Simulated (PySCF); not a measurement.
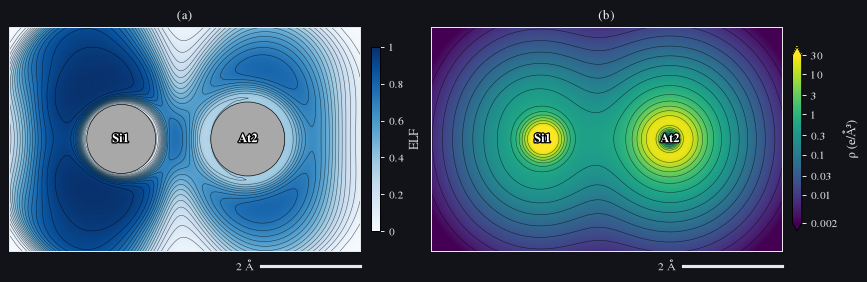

Figure 1: SiAt (doublet). (a) electron localisation function; (b) electron density on a plane that holds the molecular axis. Grey discs cover the atomic cores in the ELF map.

Core potentials replace the inner electrons of At.

These are results of PySCF 2.14.0, PBE0/def2-SVPD, non-relativistic Hamiltonian with scalar-relativistic core potentials where named, at a bond length of 2.566 Å, not measurements.

**Interpret the plot.**

Atoms in the plane: Si and At. Si–At (2.57 Å): the density is about 0.53 e/Å³ at the midpoint, with its minimum of 0.47 e/Å³ about 1.0 Å from Si; the ELF peaks at about 0.75 between the atoms. The ELF also peaks beside At2 and Si1, away from the bonds: non-bonding electrons, paired or unpaired.
